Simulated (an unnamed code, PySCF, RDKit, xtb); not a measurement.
**Solving [CHS2]+, step by step**

Task: start from the formula [CHS2]+ (charge +1), draw up candidate structures, narrow them down in stages, and characterise the one that lies lowest at 298.15 K.

The funnel: GFN2-xTB relaxations, single points with a density functional, relaxations at B3LYP-D4/def2-TZVP, harmonic vibrations, and a last energy at a higher level. All values are calculated.

7 further runs of the same task are left out: 7 set aside as unsound or not needed.

## Step 1: Candidates

All bonding patterns within simple valence rules are listed by program: one Lewis structure each, at most two rings and one unusual centre or charged pair. O–O, O–halogen and N–halogen bonds and N–N–N chains are not drawn. That gives 5 candidates.

```csv
label,SMILES,spin
c115,S=C=[SH+],singlet
c467,[C+]#[SH]=S,singlet
c538,C1=[S+]S1,singlet
c707,[C+]#SS,singlet
c897,C#S#[S+],singlet
```

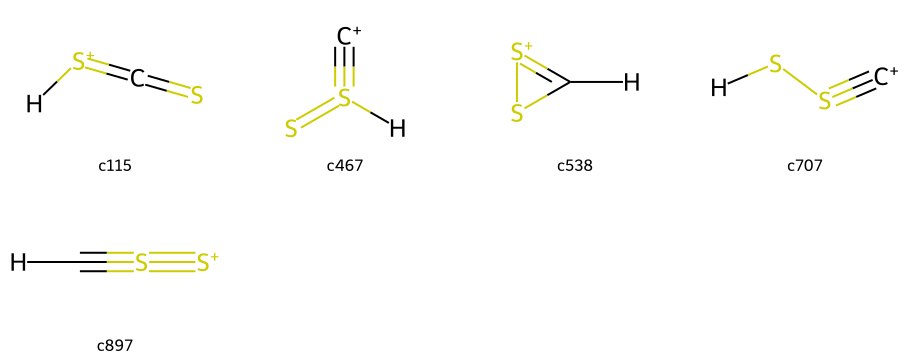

Structural formulas of the candidates.

Candidates are built by distance geometry, with a force field where one applies, in up to four conformers (letters a to d). 10 starts with atoms placed at random are added, to find patterns that the rules miss.

## Step 2: Search with GFN2-xTB

All 15 starts are relaxed the same way. One of them, c379 (atoms placed at random), in full:

start.xyz reads:

```xyz
4
c379
C      0.369320    -1.086460     0.963000
S      0.366950    -0.016820    -0.531970
S      1.393630     0.739740     0.730410
H     -0.225770    -0.172880    -1.638620
```

The run is started by

```
$ xtb start.xyz --gfn 2 --opt --chrg 1
```

The log of the run, cut to the lines that bear on the results:

```text
* xtb version 6.7.1
[...]
          :  # basis functions                  25          :
[...]
          :  # electrons                        16          :
[...]
          :  Hamiltonian                  GFN2-xTB          :
[...]
          :  net charge                          1          :
          :  unpaired electrons                  0          :
[...]
   *** convergence criteria satisfied after 26 iterations ***
[...]
   *** GEOMETRY OPTIMIZATION CONVERGED AFTER 17 ITERATIONS ***
[...]
   *** convergence criteria satisfied after 3 iterations ***
[...]
         ::                     SUMMARY                     ::
         :::::::::::::::::::::::::::::::::::::::::::::::::::::
         :: total energy              -8.536267561979 Eh    ::
         :: gradient norm              0.000870472692 Eh/a0 ::
         :: HOMO-LUMO gap              2.608881293026 eV    ::
         ::.................................................::
         :: SCC energy                -8.579532388365 Eh    ::
         :: -> isotropic ES            0.117436218962 Eh    ::
         :: -> anisotropic ES          0.007310295202 Eh    ::
         :: -> anisotropic XC          0.004866564122 Eh    ::
         :: -> dispersion             -0.002238193189 Eh    ::
         :: repulsion energy           0.043264826386 Eh    ::
         :: add. restraining           0.000000000000 Eh    ::
         :: total charge               1.000000000000 e     ::
         :::::::::::::::::::::::::::::::::::::::::::::::::::::
[...]
         8        2.0000           -0.6564030             -17.8616 (HOMO)
         9                         -0.5605284             -15.2528 (LUMO)
[...]
     #   Z          covCN         q      C6AA      α(0)
     1   6          1.944    -0.128    34.661     9.508
     2  16          2.859     0.399   125.825    18.879
     3  16          1.948     0.519   121.686    18.566
     4   1          0.920     0.209     1.052     1.604
[...]
     #   Z sym  total        # sym  WBO       # sym  WBO       # sym  WBO
 ---------------------------------------------------------------------------
     1   6      2.889 --     3      1.881     2      1.006
     2  16      2.949 --     3      1.025     1      1.006     4      0.918
     3  16      2.941 --     1      1.881     2      1.025
     4   1      0.956 --     2      0.918
 ---------------------------------------------------------------------------
[...]
molecular dipole:
                 x           y           z       tot (Debye)
 q only:        1.460       0.515      -0.550
   full:        1.533       0.778      -0.589       4.620
molecular quadrupole (traceless):
[...]
          | TOTAL ENERGY               -8.536267561979 Eh   |
          | GRADIENT NORM               0.000870472692 Eh/α |
          | HOMO-LUMO GAP               2.608881293026 eV   |
           -------------------------------------------------
[...]
```

## Step 3: Distinct minima at GFN2-xTB

15 of the 15 relaxations converged; 12 ended on a minimum already found. 3 distinct structures remain:

```csv
label,start,SMILES after,spin,energy (kcal/mol),note
c115a,drawn and random,S=C=[SH+],singlet,0.0,
c897a,drawn and random,C1=[S+]S1,singlet,8.5,bonds changed
c640,random and drawn,[C]1[S][SH]1 ‡,singlet,48.8,
```

‡ marks the bonded skeleton alone, with all bonds drawn single: no Lewis structure was assigned that passes a check against the bond lengths.

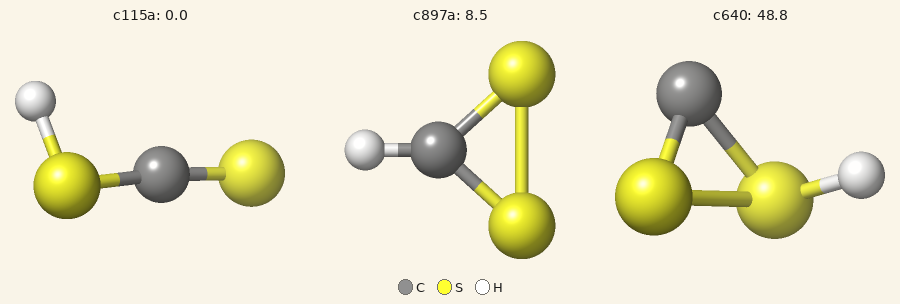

The 3 lowest minima that did not fall apart, with their GFN2-xTB energies in kcal/mol.

## Step 4: Second filter: single points

A choice of the minima (the low ones first, few conformers of a pattern, up to a cap) and the lowest that fell apart get a single point at r2SCAN-D4/def2-SVP on the tight-binding geometry, and one at HF/STO-3G for comparison. The lowest singlets are also tried as triplets at the same geometry (label ending in t). The first, c115a:

input.yaml reads:

```yaml
crystal:
  periodic: [false, false, false]
  atoms:
    - {symbol: C, position_ang: [-2.679888, 0.253158, 1.808389]}
    - {symbol: S, position_ang: [-4.151060, 0.070154, 2.142383]}
    - {symbol: S, position_ang: [-1.143592, 0.553542, 1.342589]}
    - {symbol: H, position_ang: [-0.585062, -0.301907, 2.233829]}
basis:
  gaussian:
    orbitals: def2-SVP
total_charge: 1
hamiltonian:
  xc: r2scan
  dispersion: d4
scf:
  lower_state_search: off
```

The run is started by

```
$ dft run input.yaml --threads 2 --pin off --max-ram 4350MiB --events-out events.jsonl --progress --plain --runs-dir runs
```

The log of the run, cut to the lines that bear on the results:

```text
Warning: RAYON_NUM_THREADS=2 ignored (pool sized by the plan → 2); use --threads N
Functional definition: r2SCAN
  name "r2SCAN"
[...]
626 factors; their error is unknown
[...]
mean field -22705.14634762 eV, -834.3987381740 hartree, gradient 1.2e-6 eV, S^2 0.000000; 0 other end points of the search recorded, 0 dependent functions left out
reference -22705.14635317 eV, -834.3987383779 hartree; 19, 19 occupied and 36, 36 virtual orbitals, 626 factors
Total energy: -22705.16348272 eV, -834.3993678775 hartree
Checks for a lower state left out: stability, starts, cluster_reference, orbital_swaps, neighbouring_geometries, increment
```

It took 0.78 s on 2 threads of Arm Neoverse V1, shared host.

Relative energies in kcal/mol, each column from its lowest structure that stays in one piece:

```csv
label,SMILES,spin,GFN2-xTB,HF/STO-3G,r2SCAN-D4/def2-SVP
c115a,S=C=[SH+],singlet,0.0,0.0,0.0
c897a,C1=[S+]S1,singlet,8.5,31.5,26.7
c897at,C1=[S+]S1,triplet,–,–,57.7
c115at,S=C=[SH+],triplet,–,–,72.0
c640,[C]1[S][SH]1 ‡,singlet,48.8,79.2,77.2
c640t,[C]1[S][SH]1 ‡,triplet,–,–,111.1
```

‡ marks the bonded skeleton alone, with all bonds drawn single: no Lewis structure was assigned that passes a check against the bond lengths.

## Step 5: Refinement at B3LYP-D4/def2-TZVP

3 candidates are relaxed at B3LYP-D4/def2-TZVP (chosen among the lowest in one piece, with other spins of them). The first, c115a:

Changes to input.yaml since step 4:

```diff
@@ -8,9 +8,6 @@
 basis:
-  gaussian:
-    orbitals: def2-SVP
+  gaussian: {orbitals: def2-TZVP}
+hamiltonian: {xc: {name: B3LYP}, dispersion: d4}
+scf: {lower_state_search: "off"}
 total_charge: 1
-hamiltonian:
-  xc: r2scan
-  dispersion: d4
-scf:
-  lower_state_search: off
+relax: {f_tol: 0.003}
```

The run is started by

```
$ dft run input.yaml --threads 2 --pin off --max-ram 4350MiB --events-out events.jsonl --progress --plain --runs-dir runs
```

The log of the run, cut to the lines that bear on the results:

```text
Warning: RAYON_NUM_THREADS=2 ignored (pool sized by the plan → 2); use --threads N
[...]
Functional definition: B3LYP
  name "B3LYP"
[...]
766 factors; their error is unknown
[...]
mean field -22716.88525644 eV, -834.8301351164 hartree, gradient 1.2e-6 eV, S^2 0.000000; 0 other end points of the search recorded, 0 dependent functions left out
[...]
reference -22716.88546620 eV, -834.8301428250 hartree; 19, 19 occupied and 92, 92 virtual orbitals, 766 factors
relax step   1: F+E_penalty+E_count = -22717.01730536 eV  Δ(F+E_penalty+E_count) = +0.000e0 eV  max|allowed force component| = 1.155e0 eV/Å  Δτ_max = 0.0000 Å  (17 SCF iters, accepted)
[...]
relax step   5: F+E_penalty+E_count = -22717.02819304 eV  Δ(F+E_penalty+E_count) = -5.101e-5 eV  max|allowed force component| = 3.546e-3 eV/Å  Δτ_max = 0.0030 Å  (23 SCF iters, accepted)
[...]
relax step   6: F+E_penalty+E_count = -22717.02819433 eV  Δ(F+E_penalty+E_count) = -1.289e-6 eV  max|allowed force component| = 5.327e-4 eV/Å  Δτ_max = 0.0006 Å  (12 SCF iters, accepted)
Total energy: -22717.02840394 eV, -834.8353956900 hartree
Atom 0 at    -2.684594     0.257836     1.804737 Å, force     0.000291    -0.000042     0.000024 eV/Å
Atom 1 at    -4.134186     0.065404     2.145541 Å, force     0.000306     0.000028    -0.000060 eV/Å
Atom 2 at    -1.141775     0.556797     1.338412 Å, force    -0.000064    -0.000431     0.000478 eV/Å
Atom 3 at    -0.599047    -0.305089     2.238499 Å, force    -0.000533     0.000444    -0.000442 eV/Å
Dipole moment:     0.139664    -0.128453     0.128914 e Å
Checks for a lower state left out: stability, starts, cluster_reference, orbital_swaps, neighbouring_geometries, increment
```

Run time: 6 s. Hardware: 2 threads of Arm Neoverse V1, shared host.

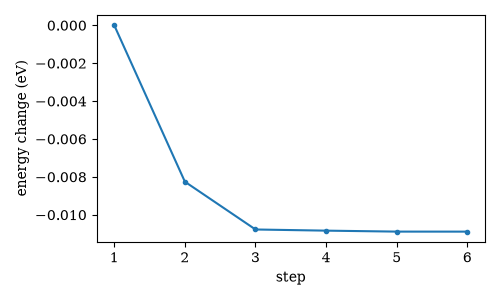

Energy along the run, all evaluated steps.

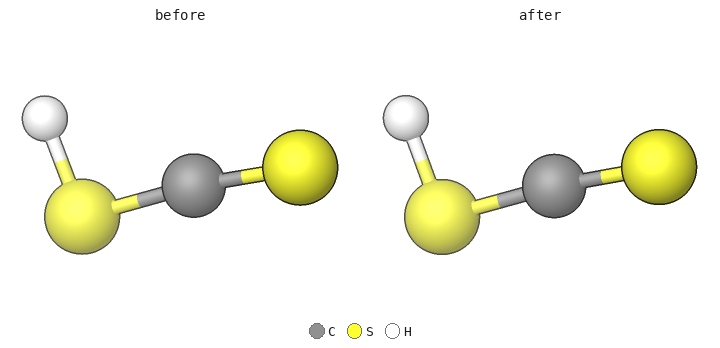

Before and after, at one scale.

After the run. Bond lengths: C1–S2 1.501 Å, C1–S3 1.639 Å, S3–H4 1.359 Å. Angles: S2–C1–S3 175.3°, C1–S3–H4 94.1°.

## Step 6: After refinement

```csv
label,spin,r2SCAN-D4/def2-SVP (kcal/mol),"B3LYP-D4/def2-TZVP, relaxed (kcal/mol)",time,note
c115a,singlet,0.0,0.0,6 s,
c897a,singlet,26.7,22.9,6.3 s,
c897at,triplet,57.7,36.9,21 s,rearranged to [S][CH][S] ‡
```

‡ marks the bonded skeleton alone, with all bonds drawn single: no Lewis structure was assigned that passes a check against the bond lengths.

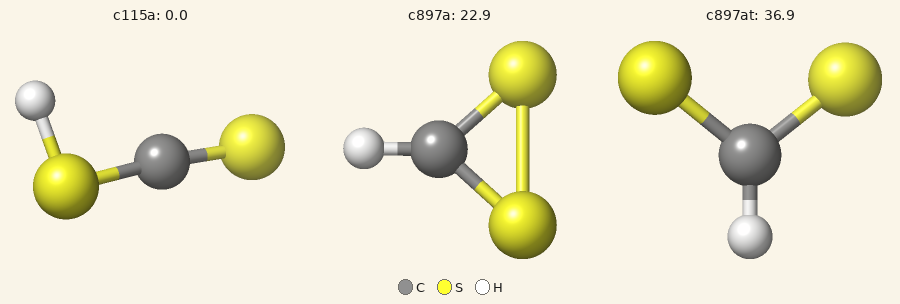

The relaxed structures, with energies at B3LYP-D4/def2-TZVP in kcal/mol.

## Step 7: Harmonic analysis of the finalists

The lowest few in one piece go on as finalists. Harmonic vibrations at B3LYP-D4/def2-TZVP test each finalist and give the zero-point energy and the thermal terms. The first, c115a:

input.yaml reads:

```yaml
crystal:
  periodic: [false, false, false]
  atoms:
    - {symbol: C, position_ang: [-2.684594, 0.257836, 1.804737]}
    - {symbol: S, position_ang: [-4.134186, 0.065404, 2.145541]}
    - {symbol: S, position_ang: [-1.141775, 0.556797, 1.338412]}
    - {symbol: H, position_ang: [-0.599047, -0.305089, 2.238499]}
basis:
  gaussian:
    orbitals: def2-TZVP
phonons: {}
scf:
  lower_state_search: "off"
total_charge: 1
hamiltonian:
  xc: {name: B3LYP}
  dispersion: d4
```

The run is started by

```
$ dft run input.yaml --threads 2 --pin off --max-ram 4350MiB --events-out events.jsonl --progress --plain --runs-dir runs
```

The log of the run, cut to the lines that bear on the results:

```text
Warning: RAYON_NUM_THREADS=2 ignored (pool sized by the plan → 2); use --threads N
Functional definition: B3LYP
  name "B3LYP"
[...]
766 factors; their error is unknown
[...]
mean field -22716.89578678 eV, -834.8305220990 hartree, gradient 1.2e-6 eV, S^2 0.000000; 0 other end points of the search recorded, 0 dependent functions left out
[...]
reference -22716.89599640 eV, -834.8305298027 hartree; 19, 19 occupied and 92, 92 virtual orbitals, 766 factors
[...]
766 factors; their error is unknown
mean field -22716.89574565 eV, -834.8305205878 hartree, gradient 1.9e-6 eV, S^2 0.000000; 0 other end points of the search recorded, 0 dependent functions left out
[...]
reference -22716.89595530 eV, -834.8305282923 hartree; 19, 19 occupied and 92, 92 virtual orbitals, 766 factors
[...]
766 factors; their error is unknown
[...]
766 factors; their error is unknown
mean field -22716.89576772 eV, -834.8305213988 hartree, gradient 1.1e-6 eV, S^2 0.000000; 0 other end points of the search recorded, 0 dependent functions left out
[...]
reference -22716.89597734 eV, -834.8305291022 hartree; 19, 19 occupied and 92, 92 virtual orbitals, 766 factors
Total energy: -22717.02840388 eV, -834.8353956878 hartree
Atom 0 at    -2.684594     0.257836     1.804737 Å, force     0.000307    -0.000040     0.000017 eV/Å
Atom 1 at    -4.134186     0.065404     2.145541 Å, force     0.000314     0.000030    -0.000061 eV/Å
Atom 2 at    -1.141775     0.556797     1.338412 Å, force    -0.000085    -0.000440     0.000492 eV/Å
Atom 3 at    -0.599047    -0.305089     2.238499 Å, force    -0.000537     0.000450    -0.000447 eV/Å
Dipole moment:     0.139664    -0.128453     0.128914 e Å
Vibrations: 324.87 378.09 615.98 939.11 1569.22 2566.60 cm⁻¹, zero-point energy 0.396369 eV
Checks for a lower state left out: stability, starts, cluster_reference, orbital_swaps, neighbouring_geometries, increment
```

Wall time 16 s (2 threads of Arm Neoverse V1, shared host).

## Step 8: Thermal terms of the finalists

At 298.15 K and 1 atm, ideal gas, rigid rotor and harmonic oscillator:

```csv
label,SMILES,spin,point group,lowest mode (cm⁻¹),zero-point (kcal/mol),G − E (kcal/mol)
c115a,S=C=[SH+],singlet,Cs,325,9.1,-7.0
c897a,C1=[S+]S1,singlet,C2v,425,10.6,-5.4
c897at,[S][CH][S] ‡,triplet,C2v,305,10.3,-6.5
```

‡ marks the bonded skeleton alone, with all bonds drawn single: no Lewis structure was assigned that passes a check against the bond lengths.

## Step 9: Last filter: a higher level

Each finalist gets a single point at CCSD(T)/def2-TZVPP.

c115a, CCSD(T)/def2-TZVPP:

input.yaml reads:

```yaml
crystal:
  periodic: [false, false, false]
  atoms:
    - symbol: C
      position_ang: [-2.684594, 0.257836, 1.804737]
    - symbol: S
      position_ang: [-4.134186, 0.065404, 2.145541]
    - symbol: S
      position_ang: [-1.141775, 0.556797, 1.338412]
    - symbol: H
      position_ang: [-0.599047, -0.305089, 2.238499]
basis:
  gaussian:
    orbitals: def2-TZVPP
correlation:
  method: ccsd_t
  frozen_orbitals: {C: 1, H: 0, S: 5}
total_charge: 1
```

The run is started by

```
$ dft run input.yaml --threads 2 --pin off --max-ram 4350MiB --events-out events.jsonl --progress --plain --runs-dir runs
```

The log of the run, cut to the lines that bear on the results:

```text
Warning: RAYON_NUM_THREADS=2 ignored (pool sized by the plan → 2); use --threads N
Functional definition: HF
  name "HF"
[...]
752 factors; integrals over basis functions are off by at most 1.2e-3 eV
[...]
mean field -22673.32208719 eV, -833.2292181746 hartree, gradient 9.8e-6 eV, S^2 0.000000; 0 other end points of the search recorded, 0 dependent functions left out; unrestricted orbitals would lower it
11 core orbitals not correlated: weight in the atoms' cores, before any rotation towards them, 1.000 or more for the frozen orbitals, at most 0.000 for the correlated occupied ones
reference -22673.32208719 eV, -833.2292181746 hartree; 8, 8 occupied and 110, 110 virtual orbitals, 752 factors
second order -13.22239343 eV of doubles, -0.00000000 eV of singles
cycle   1  -13.23088658 eV  change   -8.5e-3 eV  update   1.2e-1
[...]
cycle  11  -13.82211313 eV  change    3.7e-6 eV  update   4.6e-6
perturbative correction -0.87012481 eV, -0.0319764968 hartree
Total energy: -22688.01432513 eV, -833.7691479600 hartree
```

It took 3.6 s on 2 threads of Arm Neoverse V1, shared host; peak memory 0.44 GiB.

## Step 10: c897a at CCSD(T)/def2-TZVPP

input.yaml reads:

```yaml
crystal:
  periodic: [false, false, false]
  atoms:
    - {symbol: C, position_ang: [-2.247114, 0.232392, 2.231411]}
    - {symbol: S, position_ang: [-1.156247, -0.787109, 1.525685]}
    - {symbol: S, position_ang: [-2.619218, 0.687974, 0.688231]}
    - {symbol: H, position_ang: [-2.568390, 0.484454, 3.236677]}
basis:
  gaussian:
    orbitals: def2-TZVPP
total_charge: 1
correlation:
  method: ccsd_t
  frozen_orbitals: {C: 1, H: 0, S: 5}
```

The run is started by

```
$ dft run input.yaml --threads 2 --pin off --max-ram 4350MiB --events-out events.jsonl --progress --plain --runs-dir runs
```

The log of the run, cut to the lines that bear on the results:

```text
Warning: RAYON_NUM_THREADS=2 ignored (pool sized by the plan → 2); use --threads N
Functional definition: HF
  name "HF"
[...]
754 factors; integrals over basis functions are off by at most 1.1e-3 eV
[...]
mean field -22672.13745522 eV, -833.1856837525 hartree, gradient 1.8e-6 eV, S^2 0.000000; 1 other end points of the search recorded, 0 dependent functions left out; unrestricted orbitals would lower it
11 core orbitals not correlated: weight in the atoms' cores, before any rotation towards them, 1.000 or more for the frozen orbitals, at most 0.000 for the correlated occupied ones
reference -22672.13745522 eV, -833.1856837525 hartree; 8, 8 occupied and 110, 110 virtual orbitals, 754 factors
second order -13.30399906 eV of doubles, -0.00000000 eV of singles
cycle   1  -13.33961204 eV  change   -3.6e-2 eV  update   1.3e-1
[...]
cycle  11  -13.97730272 eV  change   -1.5e-5 eV  update   6.4e-6
perturbative correction -0.93032751 eV, -0.0341889054 hartree
Total energy: -22687.04508544 eV, -833.7335290586 hartree
```

Run time: 3.9 s. Hardware: 2 threads of Arm Neoverse V1, shared host; peak memory 0.45 GiB.

The reference is strongly spin-contaminated for c897at (⟨S²⟩ 2.36), so the correlated energies there are unreliable.

For c115a, c897a the log finds that unrestricted Hartree-Fock orbitals lie lower, a sign to watch the closed-shell reference there.

## Step 11: The ranking

Energies in kcal/mol from c115a; G adds the thermal terms to the CCSD(T)/def2-TZVPP energy.

```csv
label,SMILES,spin,B3LYP-D4/def2-TZVP,HF/def2-TZVPP,MP2/def2-TZVPP,CCSD(T)/def2-TZVPP,G,share at equilibrium,T1
c115a,S=C=[SH+],singlet,0.0,0.0,0.0,0.0,0.0,100.0 %,0.018
c897a,C1=[S+]S1,singlet,22.9,27.3,25.4,22.4,24.0,< 0.1 %,0.026
c897at,[S][CH][S] ‡,triplet,36.9,18.8,56.6,40.4,41.0,< 0.1 %,0.051
```

‡ marks the bonded skeleton alone, with all bonds drawn single: no Lewis structure was assigned that passes a check against the bond lengths.

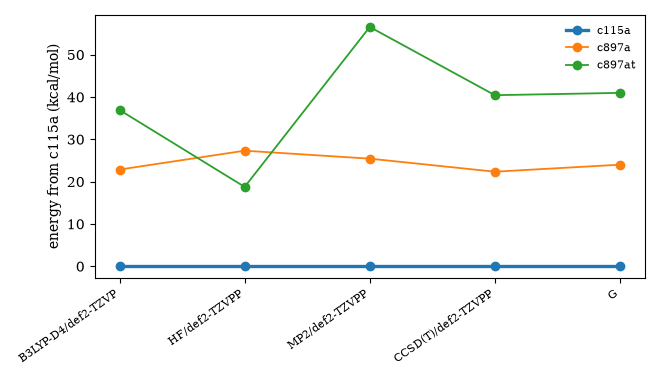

The finalists at each level, measured from c115a.

Lowest found: c115a, `S=C=[SH+]`, a singlet of point group Cs. Bond lengths: C1–S2 1.501 Å, C1–S3 1.639 Å, S3–H4 1.359 Å. Angles: S2–C1–S3 175.3°, C1–S3–H4 94.1°.

```xyz
4

C    -2.6846    0.2578    1.8047
S    -4.1342    0.0654    2.1455
S    -1.1418    0.5568    1.3384
H    -0.5990   -0.3051    2.2385
```

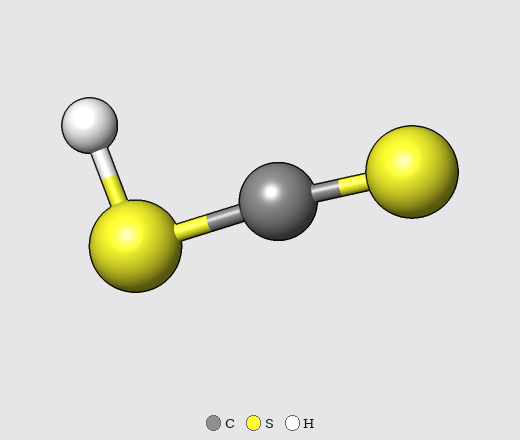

The lowest structure found, seen from a chosen angle (carbon grey, sulfur yellow, hydrogen white).

## Step 12: Density, orbitals and dipole (PBE0/def2-TZVPD)

input.yaml reads:

```yaml
crystal:
  periodic: [false, false, false]
  atoms:
    - {symbol: C, position_ang: [-2.684594, 0.257836, 1.804737]}
    - {symbol: S, position_ang: [-4.134186, 0.065404, 2.145541]}
    - {symbol: S, position_ang: [-1.141775, 0.556797, 1.338412]}
    - {symbol: H, position_ang: [-0.599047, -0.305089, 2.238499]}
basis:
  gaussian: {orbitals: def2-TZVPD}
total_charge: 1
magnetization: {spin_polarized: false, initial_magnetization: 0}
hamiltonian: {xc: pbe0}
output: {forces: true, orbitals: {seedname: orbitals}}
```

The run is started by

```
$ dft run input.yaml --threads 2 --pin off --max-ram 4350MiB --events-out events.jsonl --progress --plain --runs-dir runs
```

The log of the run, cut to the lines that bear on the results:

```text
Warning: RAYON_NUM_THREADS=2 ignored (pool sized by the plan → 2); use --threads N
Functional definition: PBE0
  name "PBE0"
[...]
855 factors; their error is unknown
[...]
mean field -22707.07824419 eV, -834.4697340636 hartree, gradient 1.8e-5 eV, S^2 0.000000; 0 other end points of the search recorded, 0 dependent functions left out
[...]
reference -22707.07826860 eV, -834.4697349606 hartree; 19, 19 occupied and 119, 119 virtual orbitals, 855 factors
Total energy: -22707.07826860 eV, -834.4697349606 hartree
Atom 0 at    -2.684594     0.257836     1.804737 Å, force    -0.010815    -0.009216     0.011103 eV/Å
Atom 1 at    -4.134186     0.065404     2.145541 Å, force     0.244662     0.031665    -0.056626 eV/Å
Atom 2 at    -1.141775     0.556797     1.338412 Å, force    -0.193632    -0.019143     0.038304 eV/Å
Atom 3 at    -0.599047    -0.305089     2.238499 Å, force    -0.040215    -0.003306     0.007218 eV/Å
Dipole moment:     0.139658    -0.126710     0.126996 e Å
```

Wall time 1.9 s (2 threads of Arm Neoverse V1, shared host).

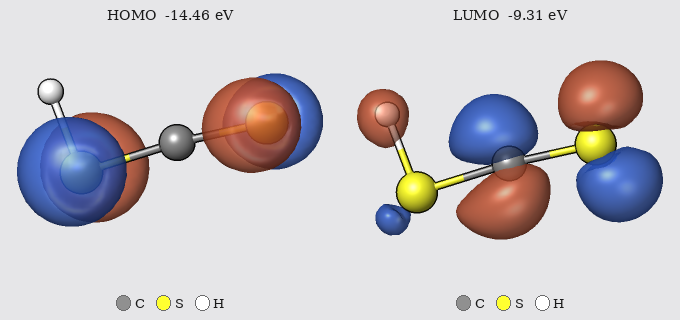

Frontier orbitals of this run, surfaces at ±0.2 Å^-3/2.

(Part 1 of 2 ends here.)
